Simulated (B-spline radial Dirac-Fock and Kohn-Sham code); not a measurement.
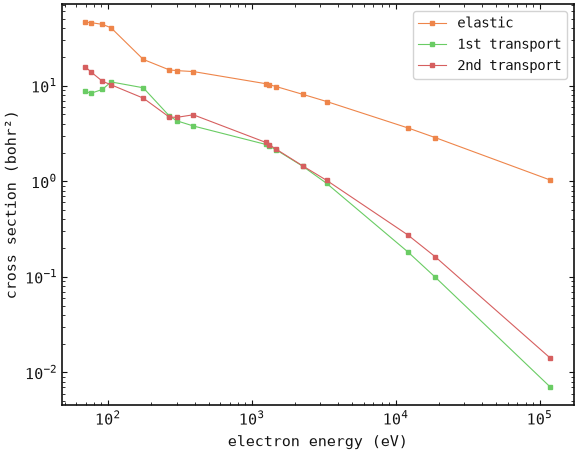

Integrated elastic and transport cross sections for electrons against energy. The figure is for the meitnerium atom. Method: Dirac partial waves in the static Dirac–Fock field with Furness–McCarthy exchange, no polarisation or absorption (computed with a B-spline radial atomic code).

### Why does the transport cross section fall faster?

It weights each event by 1 − cos θ, and fast electrons are deflected by small angles: at 119 keV it is 150 times smaller than the elastic one.
